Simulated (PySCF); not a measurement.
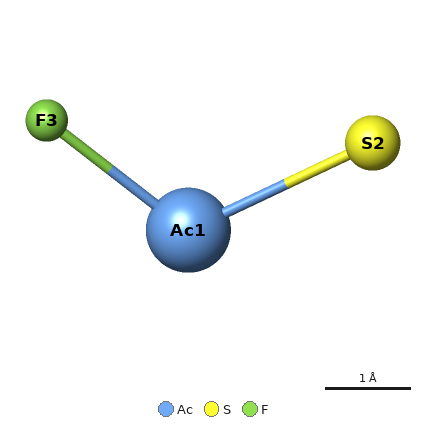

Atoms carry their numbers in the input. Charge 0, singlet. Computed geometry: B3LYP/RSC97/def2-SVP with core potentials optimisation.

Question: What is the geometry at Ac1?

Answer: Ac1 has 2 neighbours (S2 at 2.53, F3 at 2.18 Å); the arrangement is bent.

The search tried a few shapes and spins; others may lie lower.

Cost: the run behind this (3 atoms in its input) took 58 s on 4 threads (processor not recorded).
